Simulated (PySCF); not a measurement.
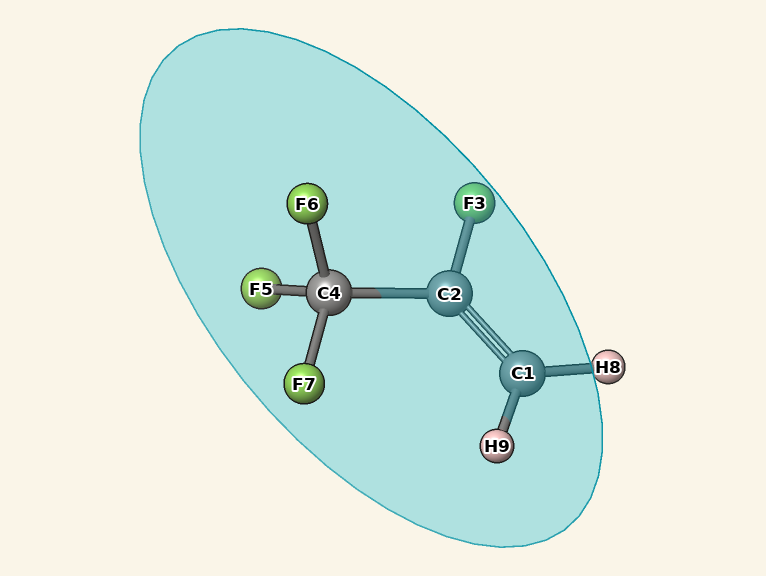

A disc through the centre of mass is drawn in. Depth is shown by fading: the farther an atom, the more it takes the colour of the background. Computed geometry: PBE0-D3(BJ)/def2-SVP optimisation. No frequency run is at hand to confirm it as a minimum.

Q: Is the plane of the disc a mirror plane of the structure?

A: No. The point group is Cs, with 1 mirror plane, and this plane isn't one of its mirror planes.

Run time: the PBE0-D3(BJ)/def2-SVP geometry optimisation behind this (9 atoms in its input) took 33 s of wall time on one thread of Arm Neoverse V2, with a peak memory of 0.45 GiB. The host was shared with other jobs, which can slow a run.
